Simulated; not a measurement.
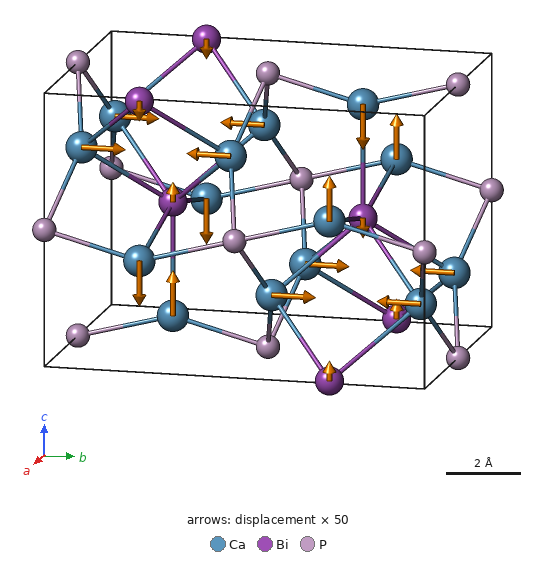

A relaxation of crystalline Ca$_{3}$BiP (built on the Ca3SiO-74 type type). The starting structure is drawn; orange arrows show the displacements (the part carried along by the change of the cell is left out), 50 times their true length.

The picture is a ball-and-stick view of the conventional cell (2 times the calculation's cell), seen slightly off an axis. Lengths and directions refer to the drawn axes.

All numbers below come from DFT, r2SCAN+rVV10, plane waves, PAW. (plane-wave cutoff 500 eV; k-point mesh 4 × 4 × 4; occupations fermi dirac; smearing width 0.03 eV; no spin polarisation; cell and atoms relaxed; force threshold 0.01 eV/Å; at most 120 steps)

> Describe the change and its energy.

Over 3 accepted moves (4 points after the start) the energy falls by 1.8 meV per atom. The largest force component goes from 0.049 to 0.0053 eV/Å. Pressure: 0.81 GPa at the start and 0.02 GPa at the end. The SCF was repeated once at an unchanged geometry on a basis and grid sized afresh for the cell, which shifted the energy by 0.1 meV per atom at most. The largest moves relative to the cell, 0.026 Å, are those of Ca atoms. Largest moves by element: Ca 0.026 Å, Bi 0.012 Å. P stays in place. The drawn cell changes as follows: a 7.476 → 7.520 Å (+0.6 %), b 10.673 → 10.756 Å (+0.8 %), c 7.653 → 7.696 Å (+0.6 %); the volume changes by +1.9 %. Near-neighbour distances that change, for instance: Bi–Ca 3.819 → 3.849 Å, Ca–P 2.761 → 2.789 Å, Ca–P 2.736 → 2.757 Å. The space group stays Imma (No. 74).

Timing: the r2SCAN+rVV10 relaxation behind this (10 atoms in its input) needed 75 s on 4 threads of Intel Xeon Platinum 8488C (Sapphire Rapids), with a peak memory of 2.2 GiB. Command: `dft run input.yaml --threads 4 --pin off --max-ram 4608MiB --backend cpu --events-out ev --progress --plain --runs-dir out`. The host was shared, and the program was a development build.
